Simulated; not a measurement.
## Single-point calculation of PbS2

The run: single-point calculation of PbS2 (Fm-3m, 3 atoms in the cell). Method and program: DFT, PBE, dispersion d3bj, plane waves, PAW, no spin polarisation.

The structure was built on a prototype by a generator. The geometry comes from this level: r2SCAN. It belongs to a series of runs on one base structure; here: hamiltonian.dispersion = d3bj. Figures and captions count atoms from 1; the log counts them from 0 in places.

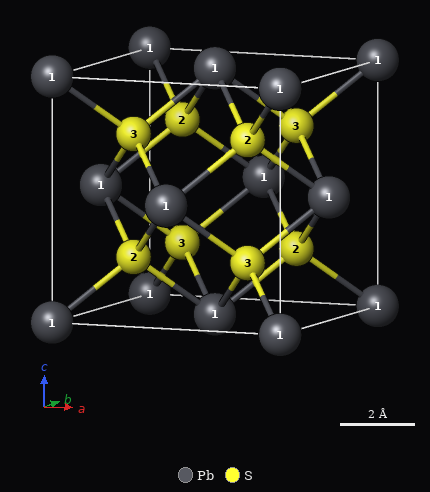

Figure 1. The input geometry (ball-and-stick view of the cell 4 times as large as that of the calculation, set on its symmetry axes, seen slightly off an axis; atoms are numbered from 1 in the order of the input). An atom can appear more than once, as a periodic image. Near neighbours in the periodic cell (some may lie outside the picture): Pb has 8 S at 2.91 Å; S has 4 Pb at 2.91 Å.

Input file:
```yaml
crystal:
  lattice:
    - [0.0, 3.365205038, 3.365205038]
    - [3.365205038, 0.0, 3.365205038]
    - [3.365205038, 3.365205038, 0.0]
  atoms:
    - { symbol: Pb, position: [0.0, 0.0, 0.0] }
    - { symbol: S, position: [0.25, 0.25, 0.25] }
    - { symbol: S, position: [0.75, 0.75, 0.75] }
kpoints:
  mp_grid: { grid: [4, 4, 4] }
hamiltonian:
  xc: pbe
  dispersion: d3bj
scf:
  occupations: { method: fermi_dirac, width: 0.02 }
  n_extra_bands: 4
output:
  forces: true
  stress: true
  eigenvalues: true
```

Run as:
```bash
dft run input.yaml --threads 4 --pin off --max-ram 3686MiB --backend cpu --events-out ev --progress --plain --runs-dir out
```

Output:
```
scf.n_extra_bands = 4 over 13 filled bands (N_el = 26.0): the run solves 17 bands
Engine: dft, aarch64-unknown-linux-gnu
Pseudopotentials: kind: paw
Pseudopotential: Pb, paw, valence charge 14, recommended cutoff 420 eV (normal), Pb.paw
Pseudopotential: S, paw, valence charge 6, recommended cutoff 420 eV (normal), S.paw
Functional definition: PBE
  parameter kappa = 0.804
  parameter beta = 0.06672455060314922
  exchange = pbe_x(kappa = kappa, mu = beta*pi^2/3)
  correlation = pbe_c(beta = beta)
Crystal: 3 atoms, lattice volume = 76.219 Å³
Basis set: ecut = 420 eV, 1459 PW (Γ), exchange–correlation on 64×64×64 points (8 copies of the dense FFT grid, shifted against one another)
Bands: 17, of which v1, the nominal top of the filled ones, is band 13 counted from 1 (12 counted from 0)
Symmetry: 48 space group operations
Space group: Fm-3m (ITA 225), of the structure as read, at distance tolerance 4.2e-5 Å
k-points: 8 of 64
Non-local potential: Pb, projectors of the file, l = 0: 2, l = 1: 2, l = 2: 2, l = 3: 2
Non-local potential: S, projectors of the file, l = 0: 2, l = 1: 2, l = 2: 2
PAW form: soft (Blöchl's): semilocal exchange-correlation on the pseudo side does not see the compensation charge
PAW one-centre angular grid: Pb, 590 points (default); XC on 64 Gauss nodes
PAW one-centre angular grid: S, 110 points (default); XC on 64 Gauss nodes
Initial density: superposition of atomic densities (neutral atoms: chi_scale 0, normalization atom), corrected by the library's trained network
Initial wavefunctions: pseudopotential atomic-orbital guess
Functional: x = pbe(κ = 0.804, μ = 0.2195149727645171), c = pbe(β = 0.06672455060314922)
SCF iter   1: F=—  HF=-13710.575988 eV  |F-HF|=—  |Δ(HF+E_count)|=         —  Δρ=1.89e-3  dr2=1.55e-3  ethr=1.77e-3  ⟨swp⟩=7.4  Hψ=797  notcnv=0
preconditioner: auto → LDOS  [metal: Δε(μ)=0.030 eV  Ē_g=12.962 eV  σ=0.020 eV  W_gap=0.34  n_scr=14 (ndim 8)  ℏωp=21.7 eV  f_vac=0.053  D(μ)=12.55/eV (n_scr^D=180)  β→1.0]
SCF iter   2: F=—  HF=-13710.575079 eV  |F-HF|=—  |Δ(HF+E_count)|=   9.09e-4  Δρ=4.79e-4  dr2=1.46e-4  ethr=5.96e-6  ⟨swp⟩=2.0  Hψ=336  notcnv=0
SCF iter   3: F=—  HF=-13710.575126 eV  |F-HF|=—  |Δ(HF+E_count)|=   4.68e-5  Δρ=2.58e-4  dr2=4.17e-5  ethr=5.61e-7  ⟨swp⟩=2.1  Hψ=250  notcnv=0
SCF iter   4: F=—  HF=-13710.575058 eV  |F-HF|=—  |Δ(HF+E_count)|=   6.76e-5  Δρ=8.75e-5  dr2=1.11e-5  ethr=1.60e-7  ⟨swp⟩=2.1  Hψ=208  notcnv=0
SCF iter   5: F=—  HF=-13710.575060 eV  |F-HF|=—  |Δ(HF+E_count)|=   2.26e-6  Δρ=4.05e-5  dr2=2.48e-6  ethr=4.27e-8  ⟨swp⟩=2.2  Hψ=182  notcnv=0
SCF iter   6: F=—  HF=-13710.575060 eV  |F-HF|=—  |Δ(HF+E_count)|=   1.37e-7  Δρ=2.11e-5  dr2=7.68e-7  ethr=9.55e-9  ⟨swp⟩=1.9  Hψ=148  notcnv=0
SCF iter   7: F=-13710.575060 eV  HF=-13710.575060 eV  |F-HF|=4.24e-8  |Δ(HF+E_count)|=   3.14e-7  Δρ=5.58e-6  dr2=5.95e-8  ethr=3.85e-10  ⟨swp⟩=3.9  Hψ=659  notcnv=0
SCF 1 converged in 7 iterations: F = -13710.575060 eV  dr2 = 5.95e-8
  greatest PAW one-centre occupation: 0.981 electrons in one spin orbital (limit 2), on the Pb atom at site 0 (counted from 0), in its partial waves of l = 2
```

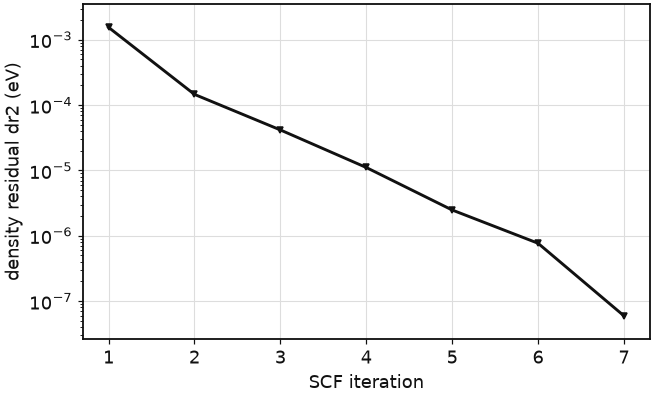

Figure 2. Convergence of the self-consistent field: density residual dr2 against the SCF iteration. The residual falls at every step.

```
SCF converged after 7 iterations
Free energy (F): -13710.575060 eV
Harris-Foulkes:  -13710.575060 eV  (|F-HF|=4.24e-8)
Internal energy: -13710.560683 eV  (E = F + TS)
E sigma→0 (E₀):  -13710.567872 eV
Entropy (-TS):   -0.014377 eV (-4.792 meV/atom)
Fermi energy:    6.234625 eV
--- Per-component energies (eV) ---
  E_band       = -78.919563
  E_kinetic    = 497.845104
  E_local      = -1484.795344  (includes V_loc(G=0)·N_el)
  E_nonlocal   = 408.723825
  E_hartree    = 574.209578
  E_xc         = -412.121859
  E_vxc        = -303.518377  (∫ρ·V_xc dr)
  E_paw        = -11606.868664  (= ΣΔE_a)
  E_vpaw       = -345.601299  (= ΣTr[D̂ρ^β])
  E_aug_tail   = 0.000052  (compensation charges beyond the density's cutoff)
  E_ewald      = -1686.618093
  E_disp       = -0.935283  (pairwise vdW)
  E_smearing   = -0.014377  (= −TS)
  E_closure    = 0.000000  (closes the sum)
  Σ components = -13710.575060   (vs F -13710.575060, Δ=0.00e0)
--- Forces (eV/Å), atoms counted from 1 ---
  atom   1  Pb     0.00000000    -0.00000000     0.00000000
  atom   2  S      0.00000000    -0.00000000     0.00000000
  atom   3  S     -0.00000000    -0.00000000     0.00000000
  max |Σ_I F_I| component: 5.55e-17 eV/Å
--- Stress (GPa, compression-positive) ---
       -1.026901      -0.000000      -0.000000
       -0.000000      -1.026901      -0.000000
       -0.000000      -0.000000      -1.026901
  P = ⅓ Tr σ = -1.0269 GPa (-10.269 kbar)
--- Band table (eV; the first three rows and the last of 8) ---
  k-point 0: bands = ["-9.9078", "-9.9078", "-9.9078", "-9.8559", "-9.8559", "-7.0780", "-4.3769", "1.5289", "4.0515", "4.0515", "4.0515", "5.2008", "5.2008", "5.2008", "9.0256", "9.0256", "9.0256"]
  k-point 1: bands = ["-9.9342", "-9.9003", "-9.9003", "-9.8550", "-9.8550", "-6.6602", "-4.6189", "0.2254", "3.7652", "3.8219", "3.8219", "4.9726", "4.9726", "6.5125", "9.8786", "9.8786", "10.1254"]
  k-point 2: bands = ["-9.9635", "-9.8948", "-9.8948", "-9.8521", "-9.8521", "-5.6190", "-5.5232", "-0.6759", "3.6501", "3.6501", "3.7936", "4.7230", "4.7230", "6.9958", "11.1083", "11.1083", "12.3023"]
  k-point 7: bands = ["-9.9371", "-9.9371", "-9.8761", "-9.8608", "-9.8512", "-5.3044", "-5.3044", "-1.9037", "2.0252", "3.9775", "3.9775", "5.9184", "6.5207", "6.6255", "10.9508", "11.5864", "11.5864"]
```

Key numbers:

| quantity | value |
| --- | --- |
| outcome | converged |
| space group (tolerance 0.01 Å) | Fm-3m (225) |
| electrons treated | 26 |
| free energy | −13710.5751 eV |
| Fermi energy | 6.235 eV |
| band gap | none (metallic) |
| pressure | −1.03 GPa |
| largest force (length of the vector) | under 0.001 eV/Å |
| hardware | 4 threads of Arm Neoverse V2, 112 GiB of memory available, shared host |
| peak memory | 0.31 GiB |

Notes:

Settings chosen away from the usual ones: hamiltonian.dispersion = d3bj. Spin–orbit coupling is left out, which matters for Pb.

Timing: the run behind this (3 atoms in its input) took 0.44 s of wall time on 4 threads of Arm Neoverse V2. The machine was shared, so the time is rough. The program was a development build.
